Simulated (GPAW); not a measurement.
# Polarising 1T-CdCl2 monolayer with a field along the normal

The dipole of the cell at several fields, atoms fixed. What does the strongest field give, and what length does the slope stand for?

**Method.** GPAW 26.7.0, plane waves (400 eV), PAW setups, PBE, 9×9 mesh, a dipole layer in the vacuum; geometry relaxed without an applied field with GPAW. The cell's area is 13.11 Å², and e/ε0 = 180.95 V Å.

The runs, one held back:

```tsv
field (V/Å)	dipole (e Å)
−0.2	−0.0573
−0.1	−0.0287
−0.05	−0.0143
0.05	0.0143
0.1	0.0287
0.2	0.0573
0.3	?
```

Q: What is the dipole at 0.3 V/Å?

Worked answer. A line through the 6 points has the slope α = 0.287 e Å per V/Å and the intercept p₀ = 0.0000 e Å (r.m.s. residual 3.1e−05). At 0.3 V/Å it gives p = 0.0000 + 0.287 × 0.3 = 0.0860 e Å; the run gives 0.0860 e Å, so the response stays linear to 0.1 % of the induced part. Dividing by ε0 and the area: α/(ε0 A) = 0.287 × 180.95 / 13.11 = 3.95 Å, against 2.88 Å between the outer nuclei. For a gapped layer this length is t(1 − 1/ε), so it fixes ε only once a thickness t is chosen.

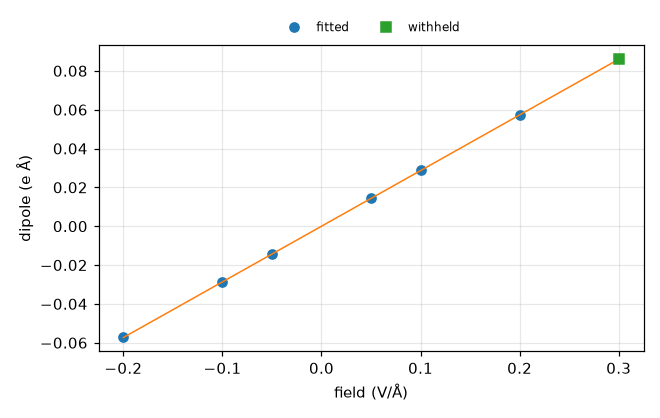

The line and the withheld run.

**Limits.** This is the electronic response alone; ions that move would add to it in polar layers. No run was spin-polarised, so magnetic states weren't tested.

Wall times in the study that this comes from, which may hold more runs than are used here (GPAW, PBE, CdCl2, 3 atoms, k-mesh 9×9), all on 1 thread of AMD EPYC 9B45 (Zen 5), shared host:

| run | cutoff | runs | wall time |
| --- | --- | --- | --- |
| relaxation | 600 eV | 1 | 2.2 min |
| whole script | 400 eV | 8 | 7.8 to 20 s each |

[Logs are printed without paths, hosts, clocks, repeated set-up lines and the standing remarks that a program may print on its own settings, such as how far it seeks lower states.]
